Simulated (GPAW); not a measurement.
# A Rh chain with a Cl atom on top of one atom: converging a transmission

Wanted: a convergence study of zero-bias transport through a Rh chain with a Cl atom on top of one atom, with run times.

Program: GPAW 26.7.0. Level of theory: GPAW LCAO, PAW setups; Landauer transmission from Green's functions with principal layers (ASE), zero bias. Results are calculated unless marked as measured.

### Step 1. The structure

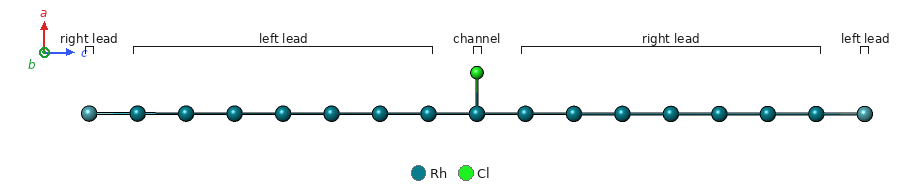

Start, viewed from the side, with the c axis across the page; rhodium blue, chlorine green. Some periodic images of atoms are drawn too.

The cell holds 16 atoms: 15 Rh and 1 Cl. Its edges and angles: a = 9.000 Å, b = 9.000 Å, c = 34.500 Å, α = 90.0°, β = 90.0°, γ = 90.0°. Regions: left lead, 7 atoms (7 Rh); channel, 2 atoms (1 Rh and 1 Cl); right lead, 7 atoms (7 Rh). Vacuum lies along a and b. The structure is stacked along c, and the current runs across the ab planes.

### Step 2. Base settings

All settings start at ordinary values; they are then varied in turn, with meshes following the cell where its length changes.

Input file run.py:

```python
import json
import numpy as np
from ase import Atoms
from ase.transport.calculators import TransportCalculator
from gpaw import GPAW, FermiDirac
from gpaw.lcao.tools import get_lcao_hamiltonian
from scipy.linalg import eigh

# The junction with lead layers at both ends, along the third cell vector
device = Atoms(
    ['Rh', 'Rh', 'Rh', 'Rh', 'Rh', 'Rh', 'Rh', 'Rh', 'Cl', 'Rh', 'Rh', 'Rh', 'Rh', 'Rh', 'Rh', 'Rh'],
    positions=[
        [4.50000, 4.50000, 1.15000],
        [4.50000, 4.50000, 3.45000],
        [4.50000, 4.50000, 5.75000],
        [4.50000, 4.50000, 8.05000],
        [4.50000, 4.50000, 10.35000],
        [4.50000, 4.50000, 12.65000],
        [4.50000, 4.50000, 14.95000],
        [4.50000, 4.50000, 17.25000],
        [6.44080, 4.50000, 17.25000],
        [4.50000, 4.50000, 19.55000],
        [4.50000, 4.50000, 21.85000],
        [4.50000, 4.50000, 24.15000],
        [4.50000, 4.50000, 26.45000],
        [4.50000, 4.50000, 28.75000],
        [4.50000, 4.50000, 31.05000],
        [4.50000, 4.50000, 33.35000]],
    cell=[[9.0, 0.0, 0.0], [0.0, 9.0, 0.0], [0.0, 0.0, 34.5]],
    pbc=True)

# One principal layer of the lead: the first 5 atoms of the device
lead = Atoms(
    ['Rh', 'Rh', 'Rh', 'Rh', 'Rh'],
    positions=[
        [4.50000, 4.50000, 1.15000],
        [4.50000, 4.50000, 3.45000],
        [4.50000, 4.50000, 5.75000],
        [4.50000, 4.50000, 8.05000],
        [4.50000, 4.50000, 10.35000]],
    cell=[[9.0, 0.0, 0.0], [0.0, 9.0, 0.0], [0.0, 0.0, 11.5]],
    pbc=True)

settings = dict(mode='lcao', basis='dzp', xc='PBE', h=0.2,
                occupations=FermiDirac(0.1), maxiter=250,
                mixer=dict(beta=0.1, nmaxold=8, weight=100.0),
                convergence=dict(density=0.0001))
energies = np.arange(-3, 3 + 1e-9, 0.075)
eta = 0.0001
n1, n2 = 1, 1
# k and -k transmit alike, so half of the mesh across the current serves
mesh = [(i, j) for i in range(n1) for j in range(n2) if (i, j) <= (-i % n1, -j % n2)]
weights = np.array([1 if (i, j) == (-i % n1, -j % n2) else 2 for i, j in mesh]) / (n1 * n2)


def ground_state(atoms, size, txt):
    atoms.calc = GPAW(kpts={'size': size, 'gamma': True}, symmetry={'tolerance': 1e-3}, txt=txt, **settings)
    atoms.get_potential_energy()
    return atoms.calc.get_fermi_level()


def blocks(atoms, fermi, points, nz, cells):
    """H - E_F S and S between cell 0 and the cells above it, at each point across the current."""
    kz = np.arange(nz) / nz
    calc = atoms.calc.fixed_density(kpts=[(*k, z) for k in points for z in kz], symmetry='off', txt=None)
    H, S = get_lcao_hamiltonian(calc)
    H = (H - fermi * S).reshape(len(H), len(points), nz, *S.shape[1:])
    S = S.reshape(H.shape[1:])
    phases = [np.exp(-2j * np.pi * kz * R) / nz for R in cells]
    return [(np.einsum('skzij,z->ksij', H, p), np.einsum('kzij,z->kij', S, p)) for p in phases]


def pair(a, b):
    return np.block([[a, b], [b.T.conj(), a]])


def count_channels(h, s, cells, nk=240):
    """Half the number of times that the lead's bands cross each energy, unfolded to its shortest repeat."""
    b = len(h) // cells
    bands = []
    for k in (np.arange(nk + 1) + 0.5) / nk:
        hk, sk = h[:b, :b].copy(), s[:b, :b].copy()
        for R in range(1, cells):
            phase, block = np.exp(2j * np.pi * k * R), slice(R * b, (R + 1) * b)
            hk += h[:b, block] * phase + (h[:b, block] * phase).T.conj()
            sk += s[:b, block] * phase + (s[:b, block] * phase).T.conj()
        bands.append(eigh(hk, sk, eigvals_only=True))
    below = np.array(bands)[:, :, None] < energies
    return (below[1:] != below[:-1]).sum((0, 1)) / 2


fermi_lead = ground_state(lead, (1, 1, 10), 'lead.txt')
fermi_device = ground_state(device, (1, 1, 3), 'device.txt')
T, channels, eigen, tail, misfit, shifts = [], [], [], 0.0, 0.0, []
for first in range(0, len(mesh), 434):
    points = [(i / n1, j / n2) for i, j in mesh[first:first + 434]]
    (H0k, S0k), (H1k, S1k), (H2k, _) = blocks(lead, fermi_lead, points, 5, range(3))
    [(Hk, Sk)] = blocks(device, fermi_device, points, 2, [0])
    tail = max(tail, abs(H2k).max())
    for H0, S0, H1, S1, H, S in zip(H0k, S0k, H1k, S1k, Hk, Sk):
        n = len(S0)
        # Shift the lead onto the potential of the device's first layer
        shift = ((H[:, 0, 0] - H0[:, 0, 0]) / S0[0, 0]).real.mean()
        shifts.append(shift)
        misfit = max(misfit, abs(H[:, :n, :n] - H0 - shift * S0).max())
        Tk, Ck, Ek = [], [], []
        for s in range(len(H)):
            t = s % len(H0)  # a lead without moments serves both spins
            h1, s1 = pair(H0[t] + shift * S0, H1[t] + shift * S1), pair(S0, S1)
            leads = dict(h1=h1, s1=s1, energies=energies, eta=eta, eta1=eta, eta2=eta)
            calc = TransportCalculator(h=H[s], s=S, eigenchannels=0, **leads)
            Tk.append(calc.get_transmission())
            Ck.append(count_channels(h1, s1, 10))
        T.append(Tk)
        channels.append(Ck)
        eigen.append(Ek)
T, channels = np.array(T), np.array(channels)
mean, open_channels = np.einsum('kse,k->se', T, weights), np.einsum('kse,k->se', channels, weights)

print(f'basis functions: device {len(S)}, principal layer {n}')
print(f'Fermi level: lead {fermi_lead:.4f} eV, device {fermi_device:.4f} eV; lead shifted by {np.mean(shifts):.4f} eV')
print(f'largest coupling past the next layer {tail:.2e} eV, largest misfit of the first layer {misfit:.3f} eV')
print('  E-E_F (eV)   ' + 'T (one spin)  channels')
for e, t, c in zip(energies, mean.T, open_channels.T):
    print(f'{e:10.3f}  ', *[f'{x:11.4e}' for x in t], *[f'{x:9.4f}' for x in c])

kT = 8.617333e-5 * 300
fine = np.linspace(energies[0], energies[-1], 4001)
both = np.exp(np.interp(fine, energies, np.log(np.maximum(mean.sum(0) * 2 / len(mean), 1e-30))))
fermi = lambda mu: 1 / (1 + np.exp(np.clip((fine - mu) / kT, -200, 200)))
slope = fermi(0) * (1 - fermi(0)) / kT
G = np.trapezoid(both * slope, fine) / 2
seebeck = -np.trapezoid(both * slope * fine, fine) / (2 * G * 300) * 1e6
print(f'conductance at 300 K: {G:.5g} G0 a cell; thermopower {seebeck:.4g} uV/K')
bias = [0.1, 0.2, 0.5, 1.0, 1.5, 2.0]
current = [38.74 * np.trapezoid(both * (fermi(V / 2) - fermi(-V / 2)), fine) for V in bias]
for V, I in zip(bias, current):
    print(f'current from the zero-bias T(E) at {V} V: {I:.5g} uA')
zero = abs(energies).argmin()
json.dump(dict(energies=energies.tolist(), T=mean.tolist(), channels=open_channels.tolist(), G=G, seebeck=seebeck,
               bias=bias, current=current, tail=tail, misfit=misfit, shift=np.mean(shifts), n_device=len(S), n_lead=n,
               fermi=[fermi_lead, fermi_device], energy=device.get_potential_energy(),
               moments=device.get_magnetic_moments().tolist(), mesh=mesh, weights=weights.tolist(),
               T_k=T[:, :, zero].tolist(), eigen=np.array(eigen[0]).tolist()), open('result.json', 'w'))
```

Command:

```bash
> OMP_NUM_THREADS=1 OPENBLAS_NUM_THREADS=2 python run.py
```

What it wrote:

```text
basis functions: device 418, principal layer 135
Fermi level: lead -3.7264 eV, device -3.6521 eV; lead shifted by 0.0012 eV
largest coupling past the next layer 2.07e-04 eV, largest misfit of the first layer 0.044 eV
  E-E_F (eV)   T (one spin)  [channel counts left out]
    -3.000    2.0020e+00
    -2.925    1.9993e+00
    -2.850    1.9968e+00
    -2.775    1.9935e+00
    -2.700    1.9886e+00
    -2.625    1.9824e+00
    -2.550    1.9765e+00
    -2.475    1.9727e+00
    -2.400    1.9737e+00
    -2.325    1.9828e+00
    -2.250    2.0046e+00
    -2.175    2.0453e+00
    -2.100    2.1115e+00
    -2.025    2.2072e+00
    -1.950    2.3294e+00
    -1.875    2.4657e+00
[...]
2.475    9.9524e-01
     2.550    9.8901e-01
     2.625    9.8187e-01
     2.700    9.7443e-01
     2.775    9.6674e-01
     2.850    9.5825e-01
     2.925    9.4556e-01
     3.000    1.3787e+00
conductance at 300 K: 3.1607 G0 a cell; thermopower 9.798 uV/K
current from the zero-bias T(E) at 0.1 V: 24.711 uA
current from the zero-bias T(E) at 0.2 V: 50.385 uA
current from the zero-bias T(E) at 0.5 V: 132.32 uA
current from the zero-bias T(E) at 1.0 V: 271.64 uA
current from the zero-bias T(E) at 1.5 V: 403.23 uA
current from the zero-bias T(E) at 2.0 V: 517.55 uA
```

Wall time 4.8 min (2 threads of Intel Xeon Platinum 8259CL at 2.50GHz (Skylake/Cascade Lake), shared host); peak memory 1.4 GiB.

This run has no spin polarisation, although Rh can carry a moment.

Numbers from this step:

```
conductance                                    : 3.161 G₀
largest coupling past the next principal layer : 2.07e-4 eV
largest misfit of the first principal layer    : 0.04400 eV
shift that aligns the lead                     : 0.001172 eV
basis functions of the junction                : 418
basis functions of a principal layer           : 135
transmission at the Fermi level (one spin)     : 3.018
```

One spin. Table of transmission, zone mean by energy, zero at the Fermi level:

| energy (eV) | transmission, zone mean |
| --- | --- |
| -3.000 | 2.00 |
| -2.475 | 1.97 |
| -2.025 | 2.21 |
| -1.500 | 2.91 |
| -0.975 | 3.05 |
| -0.525 | 4.21 |
| 0.000 | 3.02 |
| 0.525 | 2.88 |
| 0.975 | 2.11 |
| 1.500 | 0.232 |
| 2.025 | 0.589 |
| 2.475 | 0.995 |
| 3.000 | 1.38 |

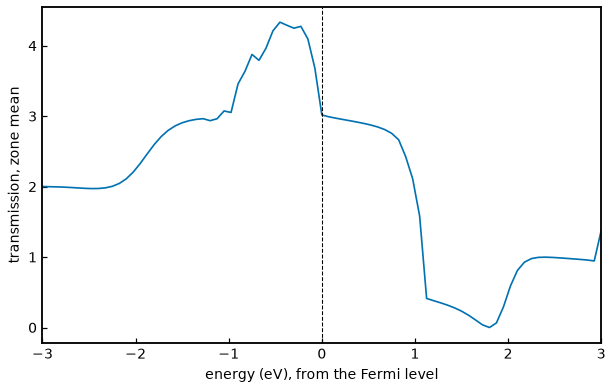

Transmission, zone mean, plotted against energy.

Not self-consistent under bias; the bias window is split evenly. Table of current through one cell, from the zero-bias transmission by bias:

| bias (V) | current through one cell, from the zero-bias transmission (mA) |
| --- | --- |
| 0.100 | 0.0247 |
| 0.200 | 0.0504 |
| 0.500 | 0.132 |
| 1.000 | 0.272 |
| 1.500 | 0.403 |
| 2.000 | 0.518 |

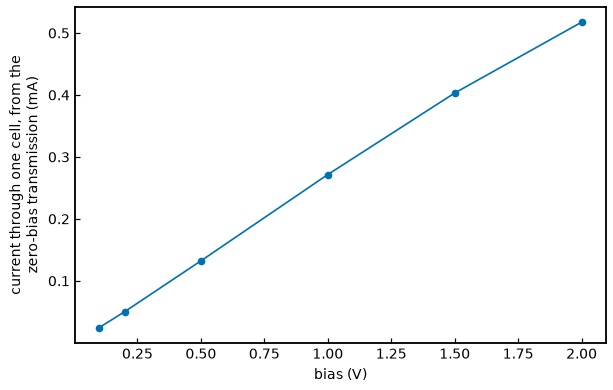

Current through one cell, from the zero-bias transmission against bias.

Couplings past the next layer reach 2.1e-4 eV, small enough to drop; the matrix elements of the cell's first layer differ from the bulk lead's by up to 0.044 eV. That layer keeps its own values in the calculation, and only beyond it is the lead taken as perfect. The Fermi levels of lead and junction count from different zeros of potential, one for each periodic cell; with both set to zero, the small remaining shift is what aligns them. By hand: G = 3.161 × 77.48 μS = 245 μS, a resistance of 4.08 kΩ; at 0.1 V a linear junction would pass 24.5 μA, and the integral over the bias window gives 24.7 μA.

### Step 3. Width of the vacuum box

The images of the wire across the vacuum must not overlap or polarise each other.

The cell differs from the one that the last finished run ended in (a 9.000 → 5.000 Å, b 9.000 → 5.000 Å).

Edit run.py of step 2 so:

```diff
@@ -12,19 +12,19 @@
     positions=[
-        [4.50000, 4.50000, 1.15000],
-        [4.50000, 4.50000, 3.45000],
-        [4.50000, 4.50000, 5.75000],
-        [4.50000, 4.50000, 8.05000],
-        [4.50000, 4.50000, 10.35000],
-        [4.50000, 4.50000, 12.65000],
-        [4.50000, 4.50000, 14.95000],
-        [4.50000, 4.50000, 17.25000],
-        [6.44080, 4.50000, 17.25000],
-        [4.50000, 4.50000, 19.55000],
-        [4.50000, 4.50000, 21.85000],
-        [4.50000, 4.50000, 24.15000],
-        [4.50000, 4.50000, 26.45000],
-        [4.50000, 4.50000, 28.75000],
-        [4.50000, 4.50000, 31.05000],
-        [4.50000, 4.50000, 33.35000]],
-    cell=[[9.0, 0.0, 0.0], [0.0, 9.0, 0.0], [0.0, 0.0, 34.5]],
+        [2.50000, 2.50000, 1.15000],
+        [2.50000, 2.50000, 3.45000],
+        [2.50000, 2.50000, 5.75000],
+        [2.50000, 2.50000, 8.05000],
+        [2.50000, 2.50000, 10.35000],
+        [2.50000, 2.50000, 12.65000],
+        [2.50000, 2.50000, 14.95000],
+        [2.50000, 2.50000, 17.25000],
+        [4.44080, 2.50000, 17.25000],
+        [2.50000, 2.50000, 19.55000],
+        [2.50000, 2.50000, 21.85000],
+        [2.50000, 2.50000, 24.15000],
+        [2.50000, 2.50000, 26.45000],
+        [2.50000, 2.50000, 28.75000],
+        [2.50000, 2.50000, 31.05000],
+        [2.50000, 2.50000, 33.35000]],
+    cell=[[5.0, 0.0, 0.0], [0.0, 5.0, 0.0], [0.0, 0.0, 34.5]],
     pbc=True)
@@ -35,8 +35,8 @@
     positions=[
-        [4.50000, 4.50000, 1.15000],
-        [4.50000, 4.50000, 3.45000],
-        [4.50000, 4.50000, 5.75000],
-        [4.50000, 4.50000, 8.05000],
-        [4.50000, 4.50000, 10.35000]],
-    cell=[[9.0, 0.0, 0.0], [0.0, 9.0, 0.0], [0.0, 0.0, 11.5]],
+        [2.50000, 2.50000, 1.15000],
+        [2.50000, 2.50000, 3.45000],
+        [2.50000, 2.50000, 5.75000],
+        [2.50000, 2.50000, 8.05000],
+        [2.50000, 2.50000, 10.35000]],
+    cell=[[5.0, 0.0, 0.0], [0.0, 5.0, 0.0], [0.0, 0.0, 11.5]],
     pbc=True)
```

What it wrote:

```text
basis functions: device 418, principal layer 135
Fermi level: lead -1.4351 eV, device -1.2080 eV; lead shifted by -0.0006 eV
largest coupling past the next layer 2.08e-04 eV, largest misfit of the first layer 0.025 eV
  E-E_F (eV)   T (one spin)  channels
    -3.000    1.9711e+00    3.0000
    -2.925    1.9612e+00    3.0000
    -2.850    1.9527e+00    3.0000
    -2.775    1.9494e+00    3.0000
    -2.700    1.9563e+00    3.0000
    -2.625    1.9798e+00    3.0000
    -2.550    2.0276e+00    3.0000
    -2.475    2.1060e+00    3.0000
    -2.400    2.2161e+00    3.0000
    -2.325    2.3502e+00    3.0000
    -2.250    2.4942e+00    3.0000
    -2.175    2.6313e+00    3.0000
    -2.100    2.7472e+00    3.0000
    -2.025    2.8344e+00    3.0000
    -1.950    2.8926e+00    3.0000
    -1.875    2.9268e+00    3.0000
[...]
2.475    9.4417e-01    1.0000
     2.550    9.3749e-01    1.0000
     2.625    9.3144e-01    1.0000
     2.700    9.2596e-01    1.0000
     2.775    9.2098e-01    1.0000
     2.850    9.1643e-01    1.0000
     2.925    9.1221e-01    1.0000
     3.000    9.0825e-01    1.0000
conductance at 300 K: 3.1541 G0 a cell; thermopower 13.83 uV/K
current from the zero-bias T(E) at 0.1 V: 24.775 uA
current from the zero-bias T(E) at 0.2 V: 50.95 uA
current from the zero-bias T(E) at 0.5 V: 135.54 uA
current from the zero-bias T(E) at 1.0 V: 280.49 uA
current from the zero-bias T(E) at 1.5 V: 420.68 uA
current from the zero-bias T(E) at 2.0 V: 541.16 uA
```

It took 12 min on 2 threads; peak memory 1.1 GiB.

This step gave:

```
conductance                                             : 3.154 G₀
largest coupling past the next principal layer          : 2.08e-4 eV
largest misfit of the first principal layer             : 0.02494 eV
shift that aligns the lead                              : -5.56e-4 eV
transmission at the Fermi level (one spin)              : 2.933
open channels of the lead at the Fermi level (one spin) : 4
```

One spin. Table of transmission, zone mean by energy, zero at the Fermi level:

| energy (eV) | transmission, zone mean |
| --- | --- |
| -3.0000 | 1.97 |
| -2.7750 | 1.95 |
| -2.4750 | 2.11 |
| -2.2500 | 2.49 |
| -2.0250 | 2.83 |
| -1.7250 | 2.95 |
| -1.5000 | 2.96 |
| -1.4250 | 2.97 |
| -1.2750 | 2.45 |
| -0.9750 | 3.72 |
| -0.7500 | 4.14 |
| -0.5250 | 4.54 |
| -0.4500 | 4.58 |
| -0.2250 | 4.54 |
| 0.0000 | 2.93 |
| 0.2250 | 2.94 |
| 0.5250 | 2.91 |
| 0.7500 | 2.80 |
| 0.9750 | 1.98 |
| 1.2750 | 0.0640 |
| 1.5000 | 0.633 |
| 1.7250 | 0.960 |
| 2.0250 | 0.993 |
| 2.2500 | 0.968 |
| 2.4750 | 0.944 |
| 2.7750 | 0.921 |
| 3.0000 | 0.908 |

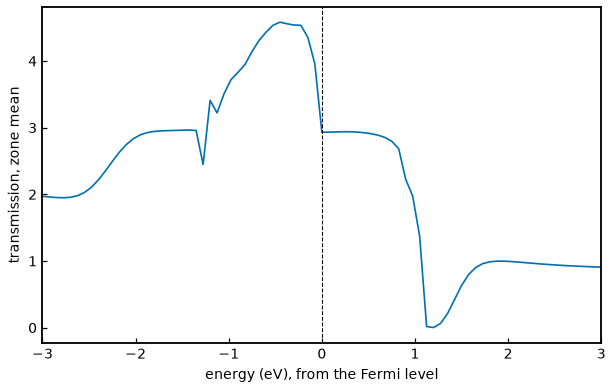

Transmission, zone mean against energy.

Crossings of the lead's bands, unfolded to its shortest repeat. The open channels, zone mean by energy, zero at the Fermi level:

| energy (eV) | open channels, zone mean |
| --- | --- |
| -3.0000 | 3 |
| -2.7750 | 3 |
| -2.4750 | 3 |
| -2.2500 | 3 |
| -2.0250 | 3 |
| -1.7250 | 3 |
| -1.5000 | 3 |
| -1.2750 | 3 |
| -0.9750 | 6 |
| -0.7500 | 6 |
| -0.5250 | 6 |
| -0.2250 | 6 |
| 0.0000 | 4 |
| 0.2250 | 4 |
| 0.5250 | 4 |
| 0.7500 | 4 |
| 0.9750 | 3 |
| 1.2750 | 1 |
| 1.5000 | 1 |
| 1.7250 | 1 |
| 2.0250 | 1 |
| 2.2500 | 1 |
| 2.4750 | 1 |
| 2.7750 | 1 |
| 3.0000 | 1 |

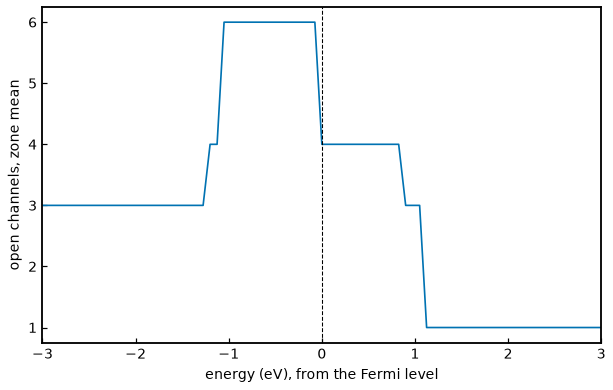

Open channels, zone mean against energy.

Not self-consistent under bias; the bias window is split evenly. Current through one cell, from the zero-bias transmission against bias:

| bias (V) | current through one cell, from the zero-bias transmission (mA) |
| --- | --- |
| 0.100 | 0.0248 |
| 0.200 | 0.0510 |
| 0.500 | 0.136 |
| 1.000 | 0.280 |
| 1.500 | 0.421 |
| 2.000 | 0.541 |

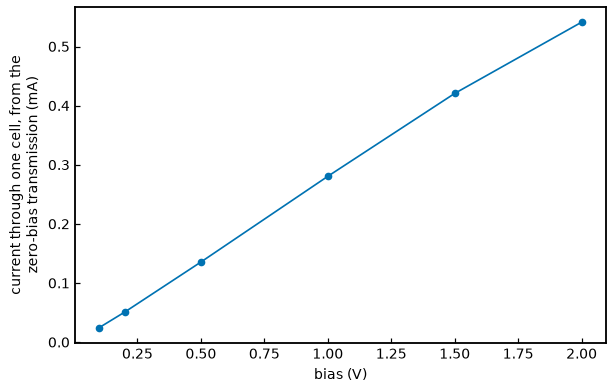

Current through one cell, from the zero-bias transmission against bias.

The conductance, 3.15 G₀, lies 0.2 % below that of the base run.

[end of part 1 of 5]

[Logs are printed without paths, hosts, clocks, repeated set-up lines and the standing remarks that a program may print on its own settings, such as how far it seeks lower states.]

[Hosts, paths, dates, database ids (printed as entryN), source tags and the programs' standing remarks are cut or masked in the printed files.]
